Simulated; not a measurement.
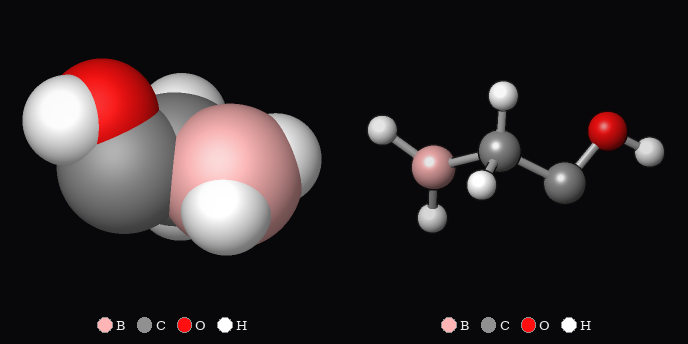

Two views of one molecule.

Computed geometry: PBE0-D4/def2-TZVP optimisation. No frequency run is at hand to confirm it as a minimum.

What does the picture show?

The molecule is C₂H₅BO. This geometry has C1 symmetry. Coordination, clear cases only: 1 B trigonal planar; 1 C bent; 1 O bent.

More results for the same structure follow; atom numbers are the same in all pictures, views and colours differ.

**Electronic properties**

No frequency run is at hand to confirm it as a minimum. Properties computed with RKS PBE0-D4/def2-TZVPP.

Computed properties:

- HOMO energy (Kohn–Sham orbital): −6.05 eV
- LUMO energy (Kohn–Sham orbital): −1.40 eV
- HOMO–LUMO gap: 4.65 eV
- dispersion correction: −10.1 kJ/mol

**Dipole moment**

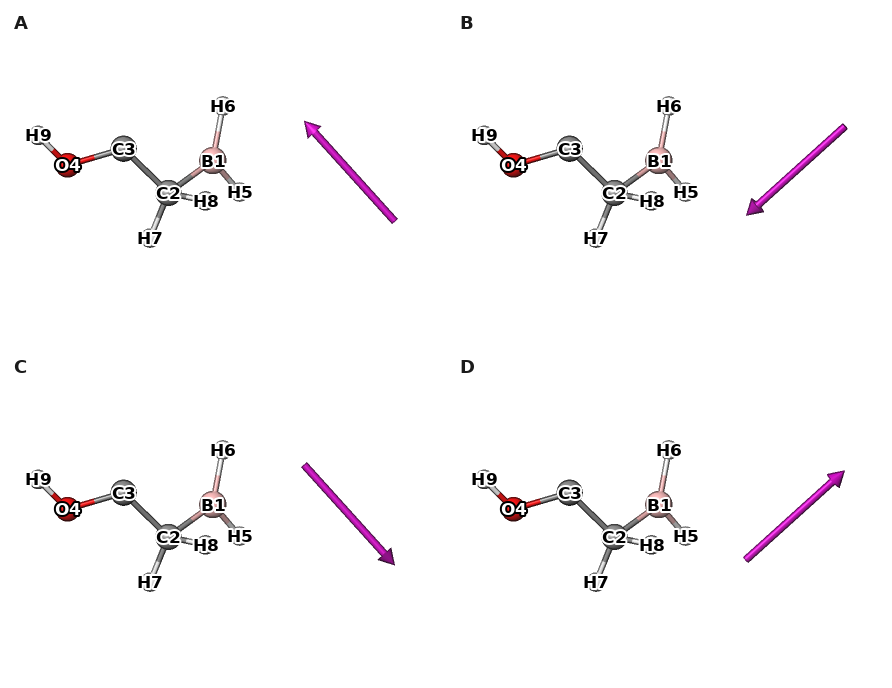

The same molecule four times, each with an arrow. No frequency run is at hand to confirm it as a minimum. Level of theory: RKS PBE0-D4/def2-TZVP.

> Which arrow points along the dipole moment, from the negative to the positive end?

B. The dipole moment is 1.18 D; it points from the side of H6 to the side of O4, H9 (the outermost atoms at the two ends).

**Charges**

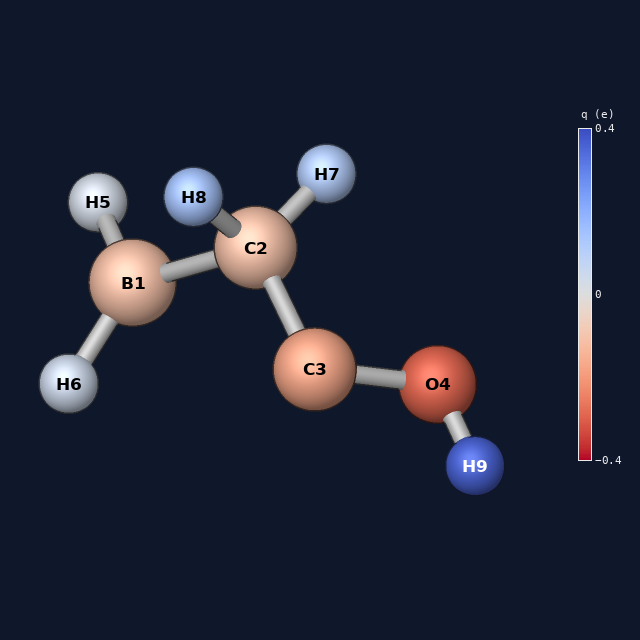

Atoms are coloured by their Mulliken charges. No frequency run is at hand to confirm it as a minimum. Method: RKS PBE0-D4/def2-TZVP.

> Which atom carries the highest charge (most positive or least negative)?

H9 (0.36 e).

> And the lowest?

O4 (−0.29 e).

Give the Mulliken charges atom by atom.

| atom | value (e) |
| --- | --- |
| B1 | −0.11 |
| C2 | −0.10 |
| C3 | −0.17 |
| O4 | −0.29 |
| H5 | 0.03 |
| H6 | 0.04 |
| H7 | 0.11 |
| H8 | 0.14 |
| H9 | 0.36 |

Mulliken values depend strongly on the basis set and can even reverse the polarity of a bond.

Wall times with 9 atoms in the input: PBE0-D4/def2-TZVPP, 2.7 s; PBE0-D4/def2-TZVP, 35 s. They ran on 2 threads of Arm Neoverse V1. Launch command: `dft run in.yaml --threads 2 --pin off --events-out ev --progress --plain --max-ram 4352MiB`. Each time covers all that its run computed. The hosts were shared, and the program was a development build.
